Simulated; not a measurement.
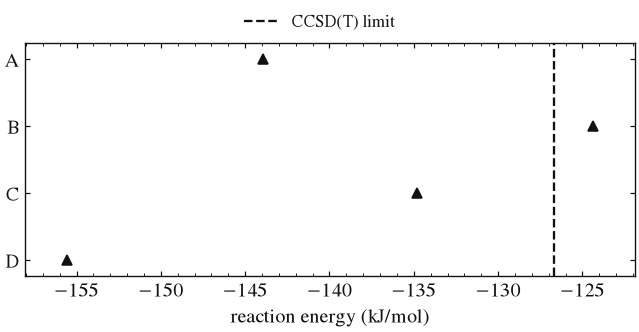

Electronic reaction energy of CH₄BBrO (OCBBr) + HF (F) → BHBrF (FBBr) + CH₄O (CO) (SMILES in brackets) at several levels (functionals in def2-TZVPP unless a basis is named), isolated molecules at PBE0-D4 triple-zeta geometries, minima by their frequencies, no zero-point or thermal terms. The line is frozen-core CCSD(T) at the basis limit (MP2 extrapolated from triple and quadruple zeta, plus CCSD(T) less MP2 in a smaller set). No dispersion term is added to B3LYP and r2SCANh. The distance of MP2/def2-SVP to the limit includes basis error. The limit lies 5.5 kJ/mol from CCSD(T)/def2-TZVPP, so the line itself is uncertain by a part of that.

The letters stand for B3LYP, MP2/def2-SVP, PBE-D4 and r2SCANh. Which is which?

Answer. A: B3LYP (−143.9 kJ/mol); B: PBE-D4 (−124.4 kJ/mol); C: r2SCANh (−134.8 kJ/mol); D: MP2/def2-SVP (−155.6 kJ/mol).

Known limits of this run: no scalar relativity up to krypton; outer-core shells are correlated without core-valence functions, which makes the correlated values less sure; one conformer of each flexible molecule.
